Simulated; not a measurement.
# Simulated STM of V(110)-(2x1)-La surface alloy

Wanted: filled- and empty-state images of V(110)-(2x1)-La surface alloy.

Method: plane-wave DFT, PBEsol, built-in PAW, in the first sound run; inputs show where later runs differ.

**1. The starting structure**

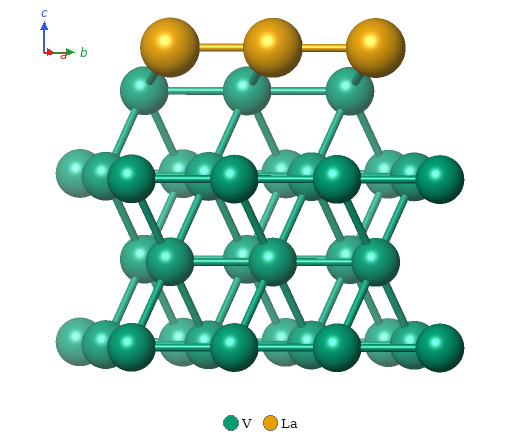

Start, viewed from the side, with the c axis up; vanadium teal, lanthanum orange. 1×3×1 cells are drawn. Some periodic images of atoms are drawn too.

The cell holds 8 atoms: 7 V and 1 La. Its edges and angles: a = 5.231 Å, b = 2.615 Å, c = 24.570 Å, α = 90.0°, β = 90.0°, γ = 70.5°. Vacuum lies along c.

**2. Relaxing the slab**

The structure is relaxed first, because levels and dipoles at a surface follow the positions of the outer atoms.

Contents of input.yaml:

```yaml
crystal:
  lattice:
    - [5.2307934389, 0.0, 0.0]
    - [0.8717989065, 2.4658196744, 0.0]
    - [0.0, 0.0, 24.5703874376]
  atoms:
    - { symbol: V, position: [0.0, 0.0, 0.3459448908] }
    - { symbol: V, position: [0.5, 0.0, 0.3459448908] }
    - { symbol: V, position: [0.25, 0.5, 0.4328569302] }
    - { symbol: V, position: [0.75, 0.5, 0.4328569302] }
    - { symbol: V, position: [0.0, 0.0, 0.5197689695] }
    - { symbol: V, position: [0.5, 0.0, 0.5197689695] }
    - { symbol: V, position: [0.25, 0.5, 0.6066810088] }
    - { symbol: La, position: [0.75, 0.5, 0.6540551092] }
kpoints:
  mp_grid: { grid: [6, 11, 1] }
hamiltonian:
  xc: pbesol
scf:
  occupations: { method: fermi_dirac, width: 0.1 }
  convergence: { dr2_threshold: 1.0e-08 }
efield:
  axis: 3
  dipole_correction: true
  ramp_position: 0.97
  ramp_width: 0.06
relax:
  f_tol: 0.015
  max_steps: 90
  constraints: [{ sites: [0, 1, 2, 3] }]
output:
  write_potential: true
  write_density: true
  volumetric_format: npy
```

Run with:

```console
$ dft run input.yaml --threads 2 --pin off --max-ram 3072MiB --backend cpu --events-out ev --progress --plain --runs-dir out
```

Numbers of over 12 decimals in the logs are rounded to 6 here.

Log:

```text
Engine: dft, x86_64-unknown-linux-gnu
Pseudopotentials: kind: paw
Pseudopotential: V, paw, valence charge 13, recommended cutoff 420 eV (normal), V.paw
Pseudopotential: La, paw, valence charge 11, recommended cutoff 420 eV (normal), La.paw
Functional definition: PBEsol
  exchange = pbesol_x
  correlation = pbesol_c
Crystal: 8 atoms, lattice volume = 316.914 Å³
Basis set: ecut = 420 eV, 6193 PW (Γ), exchange–correlation on 72×36×360 points (8 copies of the dense FFT grid, shifted against one another)
Bands: 62, of which v1, the nominal top of the filled ones, is band 51 counted from 1 (50 counted from 0)
Symmetry: 2 space group operations
Space group: P2 (ITA 3), of the structure as read, at distance tolerance 6.8e-5 Å
k-points: 34 of 66
Non-local potential: V, projectors of the file, l = 0: 3, l = 1: 2, l = 2: 3, l = 3: 1
Non-local potential: La, projectors of the file, l = 0: 3, l = 1: 2, l = 2: 2, l = 3: 3
PAW form: soft (Blöchl's): semilocal exchange-correlation on the pseudo side does not see the compensation charge
PAW frozen core: V, regenerated for the run's functional, and the local potential with it (the file was generated under x = pbe(κ = 0.804, μ = 0.219515), c = pbe(β = 0.066725))
PAW frozen core: La, regenerated for the run's functional, and the local potential with it (the file was generated under x = pbe(κ = 0.804, μ = 0.219515), c = pbe(β = 0.066725))
PAW one-centre angular grid: V, 590 points (default); XC on 64 Gauss nodes
PAW one-centre angular grid: La, 590 points (default); XC on 64 Gauss nodes
Initial density: superposition of atomic densities (neutral atoms: chi_scale 0, normalization atom), corrected by the library's trained network
Initial wavefunctions: pseudopotential atomic-orbital guess
Functional: x = pbesol(κ = 0.804, μ = 0.123457), c = pbesol(β = 0.046)
SCF iter   1: F=—  HF=-26353.454393 eV  |F-HF|=—  |Δ(HF+E_count)|=         —  Δρ=1.65e-2  dr2=7.09e0  ethr=1.77e-3  p=0.094 e·Å  D=5.36e-2 V/Å  ΔV_dip=-1.32 eV  dr2_dipole=2.20e0  V_vac-E_F(+/−)=3.66/4.98 eV  ⟨swp⟩=10.0  Hψ=10307  notcnv=0  defer=1
efield: sawtooth ramp at fractional position 0.9700 (set: `efield.ramp_position`, or a place that a band, a saddle search or an elastic batch's reference lends), width 0.0600; the density the first Hamiltonian is built on has a dipole p = 0.094 e·Å; the dipole correction subtracts the counter field D = 5.36e-2 V/Å, which shifts the + side's vacuum level by -1.32 eV against the − side's; the planar-averaged density in the ramp window peaks in size at 3.7e-5 e/Å³
preconditioner: auto → LDOS  [metal: Δε(μ)=0.017 eV  Ē_g=4.535 eV  σ=0.100 eV  W_gap=0.04  n_scr=46 (ndim 8)  ℏωp=13.8 eV  f_vac=0.541  D(μ)=12.34/eV (n_scr^D=96)  β→1.0]
SCF iter   2: F=—  HF=-26353.368359 eV  |F-HF|=—  |Δ(HF+E_count)|=   8.60e-2  Δρ=7.90e-3  dr2=3.38e-1  ethr=1.77e-3  p=0.164 e·Å  D=9.35e-2 V/Å  ΔV_dip=-2.30 eV  dr2_dipole=1.89e-4  V_vac-E_F(+/−)=2.53/4.83 eV  ⟨swp⟩=3.9  Hψ=3539  notcnv=0
SCF iter   3: F=—  HF=-26353.337521 eV  |F-HF|=—  |Δ(HF+E_count)|=   3.08e-2  Δρ=3.28e-3  dr2=4.52e-2  ethr=3.31e-4  p=0.148 e·Å  D=8.48e-2 V/Å  ΔV_dip=-2.08 eV  dr2_dipole=3.26e-3  V_vac-E_F(+/−)=2.77/4.85 eV  ⟨swp⟩=3.7  Hψ=3876  notcnv=0
SCF iter   4: F=—  HF=-26353.329997 eV  |F-HF|=—  |Δ(HF+E_count)|=   7.52e-3  Δρ=3.79e-4  dr2=7.30e-4  ethr=4.43e-5  p=0.152 e·Å  D=8.65e-2 V/Å  ΔV_dip=-2.13 eV  dr2_dipole=4.91e-5  V_vac-E_F(+/−)=2.72/4.85 eV  ⟨swp⟩=2.3  Hψ=3306  notcnv=0
SCF iter   5: F=—  HF=-26353.330092 eV  |F-HF|=—  |Δ(HF+E_count)|=   9.48e-5  Δρ=1.55e-4  dr2=1.34e-4  ethr=7.16e-7  p=0.153 e·Å  D=8.73e-2 V/Å  ΔV_dip=-2.15 eV  dr2_dipole=3.46e-6  V_vac-E_F(+/−)=2.71/4.85 eV  ⟨swp⟩=2.9  Hψ=4390  notcnv=0
SCF iter   6: F=—  HF=-26353.330118 eV  |F-HF|=—  |Δ(HF+E_count)|=   2.65e-5  Δρ=6.26e-5  dr2=1.97e-5  ethr=1.31e-7  p=0.153 e·Å  D=8.76e-2 V/Å  ΔV_dip=-2.15 eV  dr2_dipole=2.87e-6  V_vac-E_F(+/−)=2.70/4.85 eV  ⟨swp⟩=2.0  Hψ=2930  notcnv=0
SCF iter   7: F=—  HF=-26353.330029 eV  |F-HF|=—  |Δ(HF+E_count)|=   8.95e-5  Δρ=2.34e-5  dr2=3.46e-6  ethr=1.93e-8  p=0.154 e·Å  D=8.78e-2 V/Å  ΔV_dip=-2.16 eV  dr2_dipole=3.00e-8  V_vac-E_F(+/−)=2.70/4.86 eV  ⟨swp⟩=2.3  Hψ=3110  notcnv=0
SCF iter   8: F=—  HF=-26353.330134 eV  |F-HF|=—  |Δ(HF+E_count)|=   1.05e-4  Δρ=8.15e-6  dr2=4.80e-7  ethr=3.39e-9  p=0.154 e·Å  D=8.80e-2 V/Å  ΔV_dip=-2.16 eV  dr2_dipole=3.32e-9  V_vac-E_F(+/−)=2.70/4.86 eV  ⟨swp⟩=2.1  Hψ=2912  notcnv=0
SCF iter   9: F=—  HF=-26353.330134 eV  |F-HF|=—  |Δ(HF+E_count)|=   7.36e-8  Δρ=3.15e-6  dr2=4.99e-8  ethr=4.70e-10  p=0.154 e·Å  D=8.80e-2 V/Å  ΔV_dip=-2.16 eV  dr2_dipole=4.96e-9  V_vac-E_F(+/−)=2.70/4.86 eV  ⟨swp⟩=2.4  Hψ=3238  notcnv=0
SCF iter  10: F=—  HF=-26353.330134 eV  |F-HF|=—  |Δ(HF+E_count)|=   2.50e-8  Δρ=1.73e-6  dr2=1.57e-8  ethr=9.80e-12  p=0.154 e·Å  D=8.80e-2 V/Å  ΔV_dip=-2.16 eV  dr2_dipole=1.97e-12  V_vac-E_F(+/−)=2.70/4.86 eV  ⟨swp⟩=11.2  Hψ=16385  notcnv=0
SCF iter  11: F=-26353.330134 eV  HF=-26353.330134 eV  |F-HF|=9.46e-11  |Δ(HF+E_count)|=   4.78e-9  Δρ=5.55e-7  dr2=1.93e-9  ethr=9.80e-12  p=0.154 e·Å  D=8.80e-2 V/Å  ΔV_dip=-2.16 eV  dr2_dipole=4.31e-11  V_vac-E_F(+/−)=2.70/4.86 eV  ⟨swp⟩=9.7  Hψ=13785  notcnv=0
SCF 1 converged in 11 iterations: F = -26353.330134 eV  dr2 = 1.93e-9
  greatest PAW one-centre occupation: 1.000 electrons in one spin orbital (limit 2), on the V atom at site 3 (counted from 0), in its partial waves of l = 0
relax step   1: F+E_penalty+E_count = -26353.33013411 eV  Δ(F+E_penalty+E_count) = +0.000e0 eV  max|allowed force component| = 9.247e-1 eV/Å  Δτ_max = 0.0000 Å  (11 SCF iters, accepted)
Initial density: handed on by an earlier stage of this run
Initial wavefunctions: those handed on with the density
SCF iter   1: F=—  HF=-26353.715773 eV  |F-HF|=—  |Δ(HF+E_count)|=         —  Δρ=1.40e-2  dr2=5.05e0  ethr=3.10e-3  p=0.154 e·Å  D=8.80e-2 V/Å  ΔV_dip=-2.16 eV  dr2_dipole=4.42e-1  V_vac-E_F(+/−)=2.76/4.93 eV  ⟨swp⟩=5.6  Hψ=5546  notcnv=0
efield: sawtooth ramp at fractional position 0.9700 (set: `efield.ramp_position`, or a place that a band, a saddle search or an elastic batch's reference lends), width 0.0600; the density the first Hamiltonian is built on has a dipole p = 0.154 e·Å; the dipole correction subtracts the counter field D = 8.80e-2 V/Å, which shifts the + side's vacuum level by -2.16 eV against the − side's; the planar-averaged density in the ramp window peaks in size at 3.7e-6 e/Å³
[...]
SCF iter   7: F=—  HF=-26353.681636 eV  |F-HF|=—  |Δ(HF+E_count)|=   7.61e-5  Δρ=3.30e-5  dr2=7.59e-6  ethr=4.45e-8  p=0.146 e·Å  D=8.32e-2 V/Å  ΔV_dip=-2.04 eV  dr2_dipole=5.95e-7  V_vac-E_F(+/−)=2.83/4.87 eV  ⟨swp⟩=2.1  Hψ=2880  notcnv=0
SCF iter   8: F=—  HF=-26353.681758 eV  |F-HF|=—  |Δ(HF+E_count)|=   1.22e-4  Δρ=1.71e-5  dr2=1.60e-6  ethr=7.44e-9  p=0.145 e·Å  D=8.31e-2 V/Å  ΔV_dip=-2.04 eV  dr2_dipole=1.38e-9  V_vac-E_F(+/−)=2.83/4.87 eV  ⟨swp⟩=2.1  Hψ=3050  notcnv=0
SCF iter   9: F=—  HF=-26353.681758 eV  |F-HF|=—  |Δ(HF+E_count)|=   3.10e-9  Δρ=2.21e-6  dr2=2.70e-8  ethr=1.57e-9  p=0.145 e·Å  D=8.30e-2 V/Å  ΔV_dip=-2.04 eV  dr2_dipole=5.06e-11  V_vac-E_F(+/−)=2.84/4.87 eV  ⟨swp⟩=2.0  Hψ=2909  notcnv=0
SCF iter  10: F=-26353.681758 eV  HF=-26353.681758 eV  |F-HF|=1.88e-8  |Δ(HF+E_count)|=   4.84e-8  Δρ=1.36e-6  dr2=8.77e-9  ethr=9.80e-12  p=0.145 e·Å  D=8.30e-2 V/Å  ΔV_dip=-2.04 eV  dr2_dipole=2.84e-13  V_vac-E_F(+/−)=2.84/4.87 eV  ⟨swp⟩=10.9  Hψ=16436  notcnv=0
SCF 3 converged in 10 iterations: F = -26353.681758 eV  dr2 = 8.77e-9
relax step   3: F+E_penalty+E_count = -26353.68175811 eV  Δ(F+E_penalty+E_count) = -1.420e-1 eV  max|allowed force component| = 3.640e-1 eV/Å  Δτ_max = 0.1946 Å  (10 SCF iters, accepted)
[...]
relax step   4: F+E_penalty+E_count = -26353.73405702 eV  Δ(F+E_penalty+E_count) = -5.230e-2 eV  max|allowed force component| = 1.153e-1 eV/Å  Δτ_max = 0.1471 Å  (10 SCF iters, accepted)
[...]
relax step   5: F+E_penalty+E_count = -26353.73623627 eV  Δ(F+E_penalty+E_count) = -2.179e-3 eV  max|allowed force component| = 1.740e-2 eV/Å  Δτ_max = 0.0172 Å  (8 SCF iters, accepted)
SCF iter   1: F=—  HF=-26353.736438 eV  |F-HF|=—  |Δ(HF+E_count)|=         —  Δρ=5.73e-4  dr2=6.25e-3  ethr=6.35e-5  p=0.147 e·Å  D=8.38e-2 V/Å  ΔV_dip=-2.06 eV  dr2_dipole=1.10e-3  V_vac-E_F(+/−)=2.84/4.90 eV  ⟨swp⟩=1.4  Hψ=2774  notcnv=0
efield: sawtooth ramp at fractional position 0.9700 (set: `efield.ramp_position`, or a place that a band, a saddle search or an elastic batch's reference lends), width 0.0600; the density the first Hamiltonian is built on has a dipole p = 0.147 e·Å; the dipole correction subtracts the counter field D = 8.38e-2 V/Å, which shifts the + side's vacuum level by -2.06 eV against the − side's; the planar-averaged density in the ramp window peaks in size at 3.6e-6 e/Å³
preconditioner: auto → LDOS  [metal: Δε(μ)=0.005 eV  Ē_g=4.629 eV  σ=0.100 eV  W_gap=0.01  n_scr=46 (ndim 8)  ℏωp=13.8 eV  f_vac=0.559  D(μ)=12.07/eV (n_scr^D=88)  β→1.0]
SCF iter   2: F=—  HF=-26353.736303 eV  |F-HF|=—  |Δ(HF+E_count)|=   1.35e-4  Δρ=1.85e-4  dr2=2.00e-4  ethr=6.13e-6  p=0.147 e·Å  D=8.37e-2 V/Å  ΔV_dip=-2.06 eV  dr2_dipole=3.56e-5  V_vac-E_F(+/−)=2.84/4.90 eV  ⟨swp⟩=1.1  Hψ=2450  notcnv=0
SCF iter   3: F=—  HF=-26353.736310 eV  |F-HF|=—  |Δ(HF+E_count)|=   6.60e-6  Δρ=1.37e-4  dr2=1.14e-4  ethr=1.96e-7  p=0.147 e·Å  D=8.39e-2 V/Å  ΔV_dip=-2.06 eV  dr2_dipole=1.40e-7  V_vac-E_F(+/−)=2.83/4.90 eV  ⟨swp⟩=2.9  Hψ=4105  notcnv=0
SCF iter   4: F=—  HF=-26353.736298 eV  |F-HF|=—  |Δ(HF+E_count)|=   1.14e-5  Δρ=1.41e-5  dr2=1.10e-6  ethr=1.12e-7  p=0.147 e·Å  D=8.38e-2 V/Å  ΔV_dip=-2.06 eV  dr2_dipole=2.92e-8  V_vac-E_F(+/−)=2.84/4.90 eV  ⟨swp⟩=2.0  Hψ=2902  notcnv=0
SCF iter   5: F=—  HF=-26353.736311 eV  |F-HF|=—  |Δ(HF+E_count)|=   1.26e-5  Δρ=4.63e-6  dr2=7.59e-8  ethr=1.08e-9  p=0.147 e·Å  D=8.38e-2 V/Å  ΔV_dip=-2.06 eV  dr2_dipole=1.48e-8  V_vac-E_F(+/−)=2.84/4.90 eV  ⟨swp⟩=3.3  Hψ=4433  notcnv=0
SCF iter   6: F=-26353.736311 eV  HF=-26353.736311 eV  |F-HF|=3.84e-8  |Δ(HF+E_count)|=   2.16e-7  Δρ=1.66e-6  dr2=9.84e-9  ethr=9.80e-12  p=0.147 e·Å  D=8.38e-2 V/Å  ΔV_dip=-2.06 eV  dr2_dipole=1.45e-11  V_vac-E_F(+/−)=2.84/4.90 eV  ⟨swp⟩=10.9  Hψ=16245  notcnv=0
SCF 6 converged in 6 iterations: F = -26353.736311 eV  dr2 = 9.84e-9
relax step   6: F+E_penalty+E_count = -26353.73631093 eV  Δ(F+E_penalty+E_count) = -7.467e-5 eV  max|allowed force component| = 3.873e-3 eV/Å  Δτ_max = 0.0042 Å  (6 SCF iters, accepted)
NSCF: frozen V_eff on 34 k-points
the band table was solved once a step of the walk had ended and its energy, with any forces and stress, was formed, with the checks that follow a solve (10754 applications of the Hamiltonian). They found nothing against the state; the energy, forces and stress were not computed again (output.eigenvalues in the input reference)
WARN: The output density's exchange-correlation potential varies sharply where the density is thin. Do not read a vacuum level from v_tot or v_xc, or from such a field of the output density. On a cell that repeats whose density bears no net charge and no dipole along the vacuum's axis use v_es (v_loc + v_h of the components); under efield.dipole_correction with no amplitude use v_es + v_field, which holds any externa [...]
SCF converged after 6 iterations
Free energy (F): -26353.736311 eV
Harris-Foulkes:  -26353.736311 eV  (|F-HF|=3.84e-8)
Internal energy: -26353.338782 eV  (E = F + TS)
E sigma→0 (E₀):  -26353.537547 eV
Entropy (-TS):   -0.397528 eV (-49.691 meV/atom)
Fermi energy:    3.933963 eV
Dipole field:    D = 0.083848 V/Å  (p = 0.146850 e·Å, saw-weighted, corrected)
Work function:   Φ+ = 2.8360 eV   Φ− = 4.8962 eV
Levels:          The Fermi level and band energies are counted from a zero that moves with the ramp; work functions are not
--- Per-component energies (eV) ---
  E_band       = -2276.707100
  E_kinetic    = 2552.224389
  E_local      = -136689.370516  (includes V_loc(G=0)·N_el)
  E_nonlocal   = -203.581250
  E_hartree    = 67404.203353
  E_xc         = -1043.263635
  E_vxc        = -1299.456350  (∫ρ·V_xc dr)
  E_paw        = -12936.843211  (= ΣΔE_a)
  E_vpaw       = -1450.561388  (= ΣTr[D̂ρ^β])
  E_aug_tail   = 0.001792  (compensation charges beyond the density's cutoff)
  E_efield     = 0.006157  (sawtooth field / dipole correction)
  E_vefield    = 5.627804  (∫n·V_field dr)
  E_ewald      = 54562.066876
  E_core_change = 1.217263  (= ΣΔE_core)
  E_smearing   = -0.397528  (= −TS)
  E_closure    = -0.000000  (closes the sum)
  Σ components = -26353.736311   (vs F -26353.736311, Δ=0.00e0)
--- Forces (eV/Å), atoms counted from 1 ---
  atom   1  V     -0.00025331    -0.06542544     0.77628674
  atom   2  V      0.00025331     0.06542544     0.77628674
  atom   3  V      0.00000000     0.00000000    -0.98723480
  atom   4  V      0.00000000     0.00000000    -0.56672863
  atom   5  V     -0.00111977    -0.00387276     0.00090165
  atom   6  V      0.00111977     0.00387276     0.00090165
  atom   7  V      0.00000000     0.00000000     0.00280325
  atom   8  La     0.00000000     0.00000000    -0.00319902
  max |Σ_I F_I| component: 1.76e-5 eV/Å
--- Band table (eV; the first three rows and the last of 34) ---
  k-point 0: bands = [... 47 lower, 3.6503, 3.8718, 4.0491, 4.1002, 4.2084, 4.3652, 4.4978, 4.6398, ... 7 higher]
  k-point 1: bands = [... 47 lower, 3.6375, 3.8303, 3.9357, 3.9922, 4.1672, 4.3874, 4.4991, 4.6633, ... 7 higher]
  k-point 2: bands = [... 47 lower, 3.5142, 3.6069, 3.6543, 3.7216, 3.8522, 4.0096, 4.1740, 4.4886, ... 7 higher]
  k-point 33: bands = [... 47 lower, 2.9739, 3.4588, 3.7572, 3.9944, 4.1310, 4.2383, 4.3791, 4.5737, ... 7 higher]
--- Relaxed structure (6 steps of the walk, 6 accepted, 0 SCFs on fresh bases) ---
  F+E_penalty+E_count = -26353.73631093 eV   max|allowed force component| = 3.873e-3 eV/Å
  atoms:
    - { symbol: V, position: [0.0, 0.0, 0.345945] }
    - { symbol: V, position: [0.5, 0.0, 0.345945] }
    - { symbol: V, position: [0.25, 0.5, 0.432857] }
    - { symbol: V, position: [0.750000, 0.5, 0.432857] }
    - { symbol: V, position: [0.00336928, -0.00370099, 0.514808] }
    - { symbol: V, position: [0.496631, 0.00370099, 0.514808] }
    - { symbol: V, position: [0.25, 0.5, 0.591314] }
    - { symbol: La, position: [0.750000, 0.5, 0.632122] }
```

Elapsed: 3.8 min, on 2 threads of AMD EPYC 7R43, shared host; peak memory 0.92 GiB; 7.5 min of CPU time.

This run has no spin polarisation, although V can carry a moment.

Step by step:

| step | energy less that of the first step (eV) | largest force component (eV/Å) |
| --- | --- | --- |
| 1 | 0.0000 | 0.9247 |
| 2 | -0.2096 | 0.6737 |
| 3 | -0.3516 | 0.3640 |
| 4 | -0.4039 | 0.1153 |
| 5 | -0.4061 | 0.0174 |
| 6 | -0.4062 | 0.0039 |

Forces are held to the 2 operations that the run works with; a distortion that breaks them can't arise in this run.

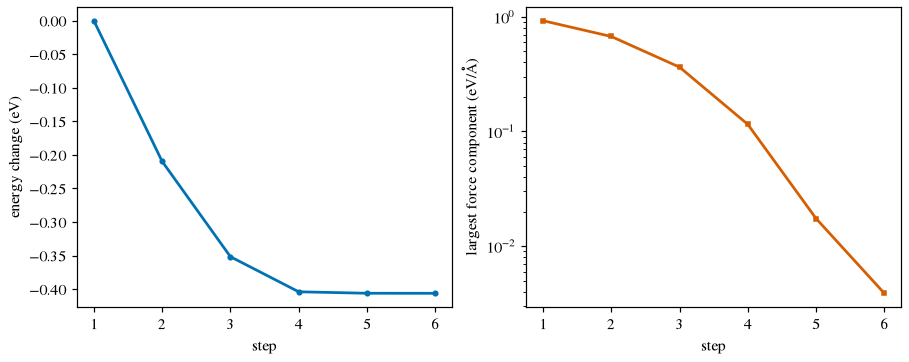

Energy and largest force along the relaxation.

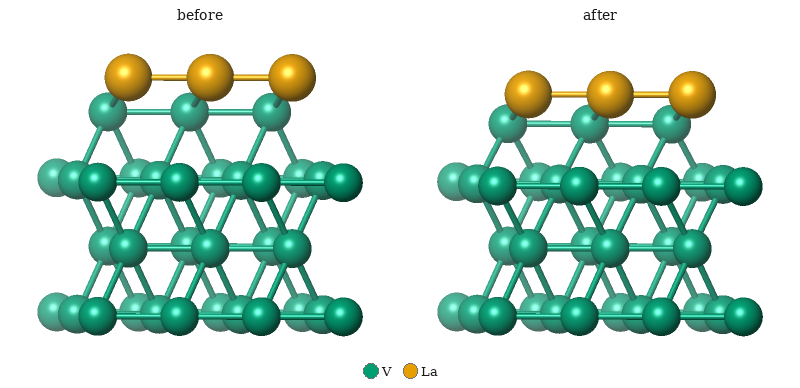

The structure before and after the relaxation, drawn at the same scale.

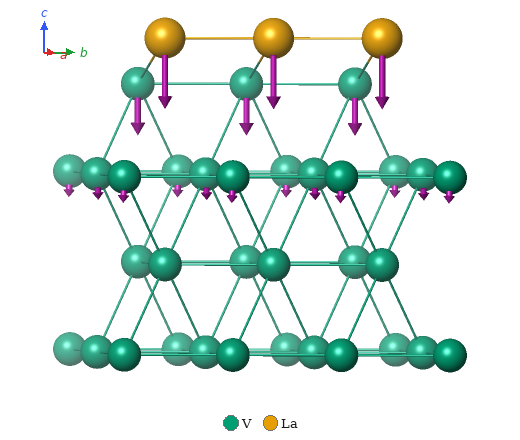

Displacements in the relaxation, exaggerated; the longest in the cell stands for 0.54 Å. 1×3×1 cells are drawn. Some periodic images of atoms are drawn too.

The atoms that moved most (Å):

| atom | dx | dy | dz | length |
| --- | --- | --- | --- | --- |
| La8 | 0.000 | 0.000 | -0.539 | 0.539 |
| V7 | 0.000 | 0.000 | -0.378 | 0.378 |
| V6 | -0.014 | 0.009 | -0.122 | 0.123 |
| V5 | 0.014 | -0.009 | -0.122 | 0.123 |

This step gave:

| Quantity | Value |
| --- | --- |
| energy at zero smearing | -26353.5375 eV |
| work function, upper face | 2.836 eV |
| work function, lower face | 4.896 eV |
| dipole along the normal | 0.1468 e·Å |
| step between the vacuum levels | -2.060 eV |

The relaxation took 6 steps and lowered the energy by 0.41 eV; the largest force on the free atoms ends at 0.0039 eV/Å.

The work function of the upper face is 2.84 eV.

(Part 1 of 3 ends here.)

[Logs are printed without paths, hosts, clocks, repeated set-up lines and the standing remarks that a program may print on its own settings, such as how far it seeks lower states.]

[Hosts, paths, dates, database ids (printed as entryN), source tags and the programs' standing remarks are cut or masked in the printed files.]
